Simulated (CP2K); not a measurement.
**C2H10BNSi (SMILES CBC(N)[SiH3]), run twice**

Aim: energy and gradient of C2H10BNSi at MNDO.

The calculation is run with CP2K 2026.2.

3 further runs of the same task are left out: 1 that didn't finish, 2 set aside as unsound or not needed.

**1. The molecule**

The species is C2H10BNSi (15 atoms), meant as a singlet with charge 0. SMILES: `CBC(N)[SiH3]`. The shape comes from a force field and isn't a relaxed structure. This is one conformer, not always the lowest.

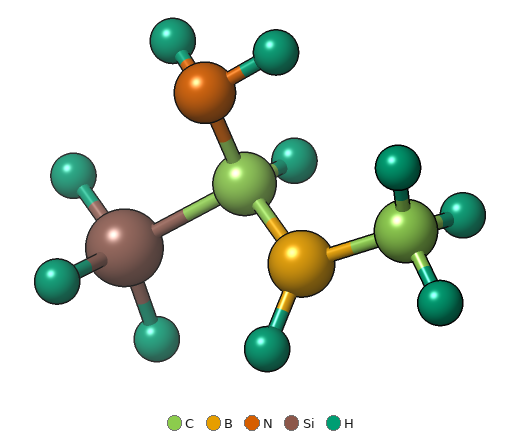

The structure, seen from a chosen angle (carbon green, boron amber, nitrogen orange, silicon brown, hydrogen teal).

**2. First attempt**

The input, calc.inp:

```
&GLOBAL
  PROJECT calc
  RUN_TYPE ENERGY_FORCE
  PRINT_LEVEL MEDIUM
&END GLOBAL
&FORCE_EVAL
  METHOD QS
  &DFT
    CHARGE 0
    MULTIPLICITY 1
    &QS
      METHOD MNDO
      EPS_DEFAULT 1.0E-10
      &SE
        &COULOMB
          CUTOFF [angstrom] 50
          RC_RANGE [angstrom] 0
        &END COULOMB
        &EXCHANGE
          CUTOFF [angstrom] 50
          RC_RANGE [angstrom] 0
        &END EXCHANGE
      &END SE
    &END QS
    &POISSON
      PERIODIC NONE
      POISSON_SOLVER ANALYTIC
    &END POISSON
    &SCF
      SCF_GUESS ATOMIC
      EPS_SCF 1.0E-07
      MAX_SCF 68
      ADDED_MOS 4
      &DIAGONALIZATION
        ALGORITHM STANDARD
      &END DIAGONALIZATION
      &MIXING
        METHOD DIRECT_P_MIXING
        ALPHA 0.4
      &END MIXING
    &END SCF
    &PRINT
      &MOMENTS
        PERIODIC F
        REFERENCE COM
        MAX_MOMENT 1
      &END MOMENTS
      &MO ON
        ENERGIES T
        OCCUPATION_NUMBERS T
        NDIGITS 6
        &EACH
          QS_SCF 0
        &END EACH
        ADD_LAST NUMERIC
      &END MO
      &HIRSHFELD OFF
      &END HIRSHFELD
    &END PRINT
  &END DFT
  &SUBSYS
    &CELL
      ABC [angstrom] 15.3 14.1 14
      PERIODIC NONE
    &END CELL
    &COORD
      C      5.741200     7.705200     8.195750
      B      7.111700     7.992400     7.519050
      C      7.843000     6.809200     6.749750
      N      8.308700     5.761700     7.704150
      Si     9.425800     7.474200     5.923450
      H      5.308100     8.719600     8.599450
      H      5.808900     7.008400     9.005750
      H      5.023300     7.391100     7.410250
      H      7.573100     9.104700     7.583750
      H      7.211900     6.401000     5.995750
      H      8.721400     4.995300     7.203250
      H      9.103200     8.525400     4.994250
      H     10.276700     8.058100     6.948450
      H     10.080400     6.408500     5.237450
      H      9.053200     8.525400     4.994250
    &END COORD
  &END SUBSYS
  &PRINT
    &FORCES ON
    &END FORCES
  &END PRINT
&END FORCE_EVAL
```

Started as:

```
$ OMP_NUM_THREADS=1 cp2k.psmp calc.inp > calc.out
```

Output:

```text
CP2K| version string:                                       CP2K version 2026.2
[...]
 GLOBAL| Method name                                                        CP2K
[...]
 GLOBAL| Run type                                                   ENERGY_FORCE
[...]
                             - Atoms:                                         15
[...]
                             - Spherical basis functions:                     30
[...]
 *** WARNING in particle_methods.F:720 :: The distance between the atoms  ***
 *** 12 and 15 is only 0.050 angstrom and thus smaller than the threshold ***
 *** of 0.500 angstrom                                                    ***
[...]
 Number of electrons:                                                         30
[...]
     1 P_Mix/Diag. 0.40E+00    0.0     0.85907193       -18.4777919521 -1.85E+01
[...]
    27 DIIS/Diag.  0.30E-07    0.0     0.00000003       -27.2857143517 -1.21E-13
  *** SCF run converged in    27 steps ***
  Core-core repulsion energy [eV]:                           2149.20981051638910
  Core Hamiltonian energy [eV]:                             -1137.28995560319618
  Two-electron integral energy [eV]:                        -3508.80380387701280
  Electronic energy [eV]:                                   -2891.69185754170303
  Total energy [eV]:                                         -742.48204702531359
  Atomic reference energy [eV]:                               762.68497792938183
  Heat of formation [kcal/mol]:                               465.89069137024904
[...]
 SE_DIPOLE| Moment [Debye]         -2.11137062      -4.17769150       6.03077935
 SE_DIPOLE| Derivative [a.u.]       0.00000000       0.00000000       0.00000000
 ENERGY| Total FORCE_EVAL ( QS ) energy [hartree]            -27.285714351731428
 FORCES| Atomic forces [hartree/bohr]
 FORCES|   Atom     x               y               z               |f|
 FORCES|      1 -9.85967365E-03  6.99421352E-02 -1.41168140E-02   7.20305482E-02
 FORCES|      2  3.00117430E-03 -1.53790880E-02  4.50528315E-03   1.63040171E-02
 FORCES|      3  4.84860097E-02 -1.64908319E-02  6.18573441E-02   8.03067350E-02
 FORCES|      4 -9.15746795E-05  7.04865195E-02 -4.54378563E-02   8.38627247E-02
 FORCES|      5  3.72916516E-02 -1.66081025E-01  1.65107098E-01   2.37136939E-01
 FORCES|      6  1.15429999E-02 -3.40533570E-02 -8.17876607E-03   3.68749804E-02
 FORCES|      7  5.42649737E-04 -1.78017168E-02  1.74250091E-02   2.49163909E-02
 FORCES|      8 -1.56220096E-03 -5.81622118E-03  2.55379136E-03   6.54146397E-03
 FORCES|      9 -6.03737520E-03 -2.07685976E-02 -4.76786114E-03   2.21476194E-02
 FORCES|     10 -2.33735113E-02 -1.04752443E-02 -3.01861371E-02   3.95885671E-02
 FORCES|     11 -9.76139459E-03  3.04363278E-04 -6.57798965E-03   1.17748634E-02
 FORCES|     12  1.08881117E+00  6.50539340E-02 -5.88194488E-02   1.09233763E+00
 FORCES|     13 -1.14967089E-02 -2.86319233E-03 -2.72442267E-02   2.97089225E-02
[...]
```

Run time: 1.2 s. Hardware: 1 thread of AMD EPYC 7R43 (Zen 3), shared host; peak memory 0.18 GiB.

**3. Reading the log**

The run finished; that doesn't make the result usable.

What is wrong: two atoms lie on top of or far too near each other. As the program read them, the closest atoms are 0.05 Å apart, against 1.00 Å in the sound input.

**4. Try two**

The input, gas.inp:

```
&GLOBAL
 PROJECT gas
 RUN_TYPE ENERGY_FORCE
 PRINT_LEVEL MEDIUM
&END GLOBAL

&FORCE_EVAL
 METHOD QS
 &DFT
  CHARGE 0
  MULTIPLICITY 1
  &QS
   METHOD MNDO
   EPS_DEFAULT 1.0E-10
   &SE
    &COULOMB
     CUTOFF [angstrom] 50
     RC_RANGE [angstrom] 0
    &END COULOMB
    &EXCHANGE
     CUTOFF [angstrom] 50
     RC_RANGE [angstrom] 0
    &END EXCHANGE
   &END SE
  &END QS
  &POISSON
   PERIODIC NONE
   POISSON_SOLVER ANALYTIC
  &END POISSON
  &SCF
   SCF_GUESS ATOMIC
   EPS_SCF 1.0E-07
   MAX_SCF 80
   ADDED_MOS 4
   &DIAGONALIZATION
    ALGORITHM STANDARD
   &END DIAGONALIZATION
   &MIXING
    METHOD DIRECT_P_MIXING
    ALPHA 0.4
   &END MIXING
  &END SCF
  &PRINT
   &MOMENTS
    PERIODIC F
    REFERENCE COM
    MAX_MOMENT 1
   &END MOMENTS
   &MO ON
    ENERGIES T
    OCCUPATION_NUMBERS T
    NDIGITS 6
    &EACH
     QS_SCF 0
    &END EACH
    ADD_LAST NUMERIC
   &END MO
   &HIRSHFELD OFF
   &END HIRSHFELD
  &END PRINT
 &END DFT
 &SUBSYS
  &CELL
   ABC [angstrom] 15.3 14.1 14
   PERIODIC NONE
  &END CELL
  &COORD
   C      5.741200     7.705200     8.195750
   B      7.111700     7.992400     7.519050
   C      7.843000     6.809200     6.749750
   N      8.308700     5.761700     7.704150
   Si     9.425800     7.474200     5.923450
   H      5.308100     8.719600     8.599450
   H      5.808900     7.008400     9.005750
   H      5.023300     7.391100     7.410250
   H      7.573100     9.104700     7.583750
   H      7.211900     6.401000     5.995750
   H      8.721400     4.995300     7.203250
   H      7.374100     5.317200     8.079050
   H     10.276700     8.058100     6.948450
   H     10.080400     6.408500     5.237450
   H      9.053200     8.525400     4.994250
  &END COORD
 &END SUBSYS
 &PRINT
  &FORCES ON
  &END FORCES
 &END PRINT
&END FORCE_EVAL
```

Started as:

```
$ OMP_NUM_THREADS=1 cp2k.psmp gas.inp > gas.out
```

Output:

```text
CP2K| version string:                                       CP2K version 2026.2
[...]
 GLOBAL| Method name                                                        CP2K
[...]
 GLOBAL| Run type                                                   ENERGY_FORCE
[...]
                             - Atoms:                                         15
[...]
                             - Spherical basis functions:                     30
[...]
 Number of electrons:                                                         30
[...]
     1 P_Mix/Diag. 0.40E+00    0.0     0.78936011       -19.1793401467 -1.92E+01
[...]
    21 DIIS/Diag.  0.29E-07    0.0     0.00000006       -28.0345119543 -2.84E-14
  *** SCF run converged in    21 steps ***
  Core-core repulsion energy [eV]:                           2152.57100774825267
  Core Hamiltonian energy [eV]:                             -1123.29171984221375
  Two-electron integral energy [eV]:                        -3584.27430785178603
  Electronic energy [eV]:                                   -2915.42887376810677
  Total energy [eV]:                                         -762.85786601985433
  Atomic reference energy [eV]:                               762.68497792938183
  Heat of formation [kcal/mol]:                                -3.98689439578834
[...]
 SE_DIPOLE| Moment [Debye]          0.87751779       0.89736657       1.21157443
 SE_DIPOLE| Derivative [a.u.]       0.00000000       0.00000000       0.00000000
 ENERGY| Total FORCE_EVAL ( QS ) energy [hartree]            -28.034511954306758
 FORCES| Atomic forces [hartree/bohr]
 FORCES|   Atom     x               y               z               |f|
 FORCES|      1 -1.10934544E-02  6.99128560E-02 -1.26464513E-02   7.19083090E-02
 FORCES|      2  1.44849718E-03 -6.05538508E-03  2.76269134E-03   6.81162947E-03
 FORCES|      3  6.87071072E-02  2.21046579E-02  2.36954637E-02   7.59655019E-02
 FORCES|      4 -7.12224026E-02 -6.14212249E-03  1.47697276E-02   7.29965832E-02
 FORCES|      5 -6.72894880E-03  1.06633433E-02  1.06824512E-02   1.65257498E-02
 FORCES|      6  1.21615455E-02 -3.47838301E-02 -8.35362067E-03   3.77836076E-02
 FORCES|      7 -1.10502883E-03 -1.71839603E-02  1.82931150E-02   2.51226519E-02
 FORCES|      8 -1.50234961E-03 -5.64208689E-03  2.48427089E-03   6.34521872E-03
 FORCES|      9 -6.50277202E-03 -2.19346303E-02 -5.05801999E-03   2.34306982E-02
 FORCES|     10 -2.68584994E-02 -1.12022327E-02 -2.72069918E-02   3.98382907E-02
 FORCES|     11  9.01134512E-04 -1.36921779E-03 -6.40145597E-03   6.60798299E-03
 FORCES|     12  5.58805653E-02  1.86572145E-02 -1.42032653E-02   6.06008414E-02
 FORCES|     13 -1.32620577E-02 -1.16793091E-02 -2.17590683E-02   2.80311521E-02
[...]
```

Run time: 1.4 s. Hardware: 1 thread of AMD EPYC 7R43 (Zen 3), shared host; peak memory 0.18 GiB.

**5. Outcome**

At MNDO:

| quantity | value |
| --- | --- |
| total energy | -28.03451 Eh |
| dipole moment | 1.74 D |
| HOMO energy | -10.31 eV |
| LUMO energy | 0.81 eV |
| HOMO–LUMO gap | 11.13 eV |
| heat of formation at this unrelaxed shape | -4.0 kcal/mol |
| largest force on an atom | 3.906 eV/Å |

**Reading.** The first attempt's energy was +20.376 eV off this one. The largest force is 3.91 eV/Å: the shape isn't a stationary point for this species at this level.
